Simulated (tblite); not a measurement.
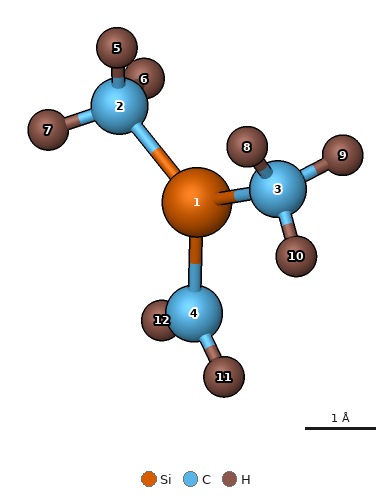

The structure as given in the input (ball-and-stick view, seen at an oblique angle; atoms are numbered from 1 in the order of the input). Bond lengths as drawn: C–H 1.08 to 1.09 Å and C–Si 1.84 to 1.88 Å.

# Frequency calculation, with input and output: C$_{3}$H$_{8}$Si (charge +1)

System: C$_{3}$H$_{8}$Si, charge +1, multiplicity 2, SMILES [CH2+][Si](C)C.
Method: GFN2-xTB harmonic vibrations, gas phase (tblite 0.8.0).

**Input file**
```
{"job": {"kind": "ir", "xc": "GFN2-xTB", "basis": "xTB"}, "charge": 1, "multiplicity": 2}
Si    -1.495511    -0.043772     0.145676
C     -1.623524    -0.938204    -1.499680
C     -1.320772    -0.939651     1.785032
C     -1.579688     1.790368     0.133860
H     -1.385532    -1.998435    -1.409239
H     -2.632331    -0.864821    -1.906552
H     -0.949533    -0.510969    -2.242691
H     -0.685935    -1.821979     1.696655
H     -2.288990    -1.279128     2.153747
H     -0.890803    -0.294812     2.552120
H     -1.303274     2.395009     0.985762
H     -1.909343     2.349153    -0.730770
```

The first line tells a small driver script what to run in tblite; the rest is the geometry in Å.

Launch command:
```bash
OMP_NUM_THREADS=1 python <driver script> task.json out
```

**Output**
```
mode    cm-1     km/mol
  1     -29.9      0.01
  2      27.3      0.01
  3      75.0      1.10
  4     157.6      8.67
  5     160.4      8.99
  6     212.7      3.07
  7     620.7     57.08
  8     670.8      2.45
  9     704.7     17.78
 10     762.8      0.16
 11     796.2      4.22
 12     823.1     34.05
 13     832.0    125.86
 14     876.0    199.51
 15     934.9    159.41
 16    1326.0     39.62
 17    1349.3     88.51
 18    1355.1     13.35
 19    1397.8      8.59
 20    1400.0     13.90
 21    1405.1     11.59
 22    1405.6     12.09
 23    3001.9      8.77
 24    3002.8      4.58
 25    3004.1      5.01
 26    3006.0      5.03
 27    3011.5     23.39
 28    3012.1      9.10
 29    3047.6     40.18
 30    3089.9      4.59
ZPE 248.218  H(298)-E 271.790  G(298)-E 163.555 kJ/mol  S 363.02 J/(mol K)
```

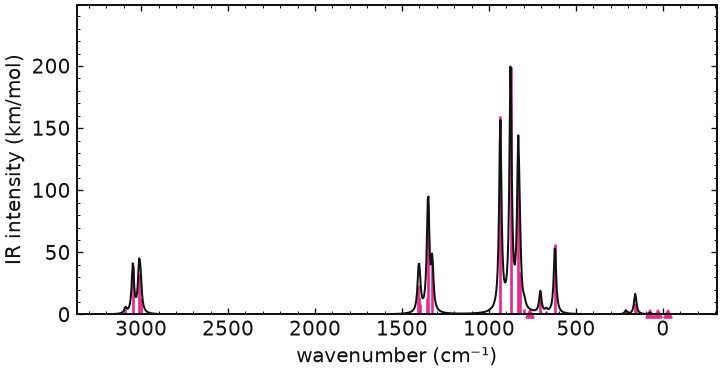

Harmonic infrared spectrum, unscaled: sticks (degenerate modes added up, dark ones marked on the axis) with a Lorentzian envelope of 16 cm⁻¹ full width, scaled to the tallest stick; imaginary modes are drawn at negative wavenumbers. 30 modes from 30i to 3090 cm⁻¹, 1 imaginary beyond 8i (30i cm⁻¹): not a clean minimum; so soft a mode can be a shallow saddle, an incomplete relaxation or noise of the force constants. The strongest line is at 876 cm⁻¹ (200 km/mol).

**Key numbers**

- outcome: converged
- total energy: −318.6183 eV
- zero-point energy: 59.3250 kcal/mol
- hardware: 1 CPU thread, shared host
- peak memory: 0.87 GiB

Run time: the GFN2-xTB harmonic vibrations run behind this (12 atoms in its input) took 0.45 s of wall time on one thread of Intel Xeon Platinum 8259CL. The machine was shared, so the time is rough.
